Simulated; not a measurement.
# Electrostatic potential of 1T-MnSe₂ under Y₂CO₂ MXene

1T-MnSe₂ under Y₂CO₂ MXene between vacuum on both sides (LDA+U, 18 × 18 k-points in the plane). The curve is the electrostatic potential energy of an electron, averaged over planes parallel to the surface; zero is the Fermi level.

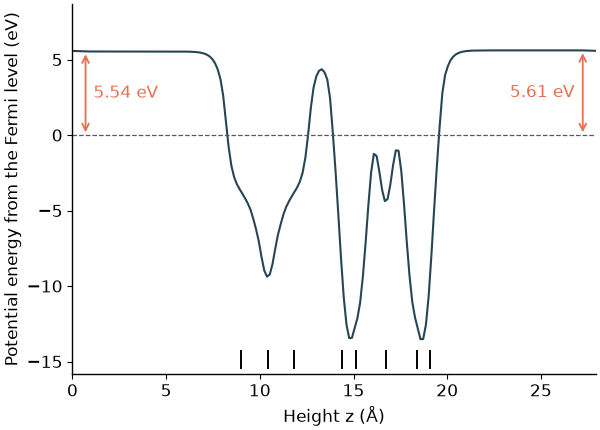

Away from the layers the potential is flat, and its height above the Fermi level is the work function: 5.61 eV on the upper face and 5.54 eV on the lower one. The difference of 0.07 eV is the step that the slab's dipole makes between its two sides. The ticks at the foot mark the eight atomic layers, 10.1 Å from the first to the last. Near the atoms the curve depends on how their cores are smoothed; only its flat parts count here. Both sheets share one cell in the plane, so at least one of them is strained.

Values given without a source come from calculations.

Measured cost: 2.4 min on 4 threads of Arm Neoverse V2, shared host (SCF, bands and DOS, LDA+U, spin-polarised, Y2MnCSe2O2, 8 atoms, k-mesh 18×18×1, cutoff 420 eV).
